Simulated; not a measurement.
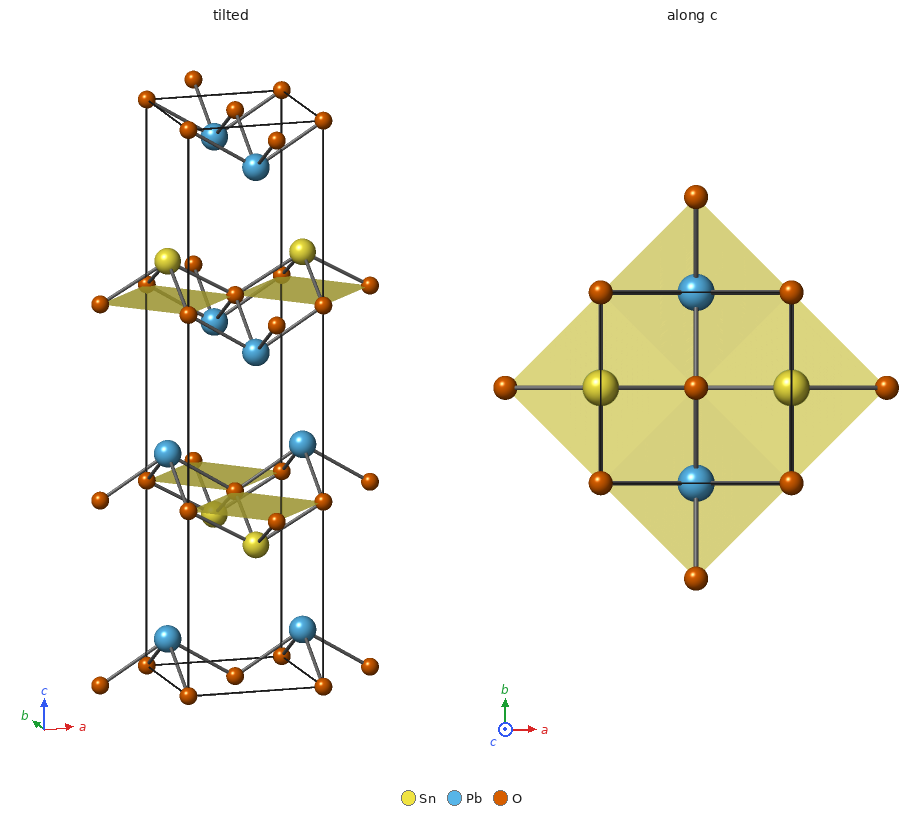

The crystal in a polyhedral representation, seen slightly off an axis and along the c axis. The frame is the conventional unit cell; atoms at its boundary are shown with their periodic copies. A few atoms beyond the faces are included.

SnPb2O3, space group P4/nmm (No. 129), a = 3.987 Å, b = 3.987 Å, c = 16.408 Å, α = 90.00°, β = 90.00°, γ = 90.00°. The structure was taken from a structure type filled with these elements by a generator (whether the compound takes this form wasn't checked). Earlier steps of the study, as a rule a relaxation of our own, may have changed the cell and positions, so they can lie some per cent off the listed ones. A calculation with the program used it as input.

This one geometry was computed with an electronic-structure code (DFT, plane waves, PAW) at three levels of theory: PBEsol, PBE and r2SCAN.

**Which level gives the highest pressure at this volume, and what does that say about its equilibrium volume?**

Highest: PBE (0.0 GPa), which points to the largest equilibrium volume. Lowest, with the smallest volume: PBEsol (-3.2 GPa) and r2SCAN (-3.1 GPa). Levels within 0.5 GPa of each other can't be told apart.

**How does the band gap change with the level of theory?**

PBEsol: a gap of 1.06 eV, indirect; PBE: a gap of 1.13 eV, indirect; r2SCAN: a gap of 1.33 eV, indirect.

**Collect the results in a table.**

| level | cutoff (eV) | k-mesh of the run's cell | gap (eV) | pressure (GPa) |
| --- | --- | --- | --- | --- |
| PBEsol | 420 | 8×8×2 | 1.06 | -3.2 |
| PBE | 420 | 8×8×2 | 1.13 | 0.0 |
| r2SCAN | 500 | 8×8×2 | 1.33 | -3.1 |

Gaps are taken on the k-mesh, the band path or extra points of each run.

Wall-clock times with 12 atoms in the input: PBE single point, 52 s; PBEsol single point, 53 s; r2SCAN single point, 83 s. They ran on 4 threads of Arm Neoverse V1. Launch command: `dft run input.yaml --threads 4 --pin off --max-ram 8192MiB --backend cpu --events-out ev --progress --plain --runs-dir out`. This isn't a like-for-like benchmark. The hosts were shared, so the times are rough. The program was a development build.
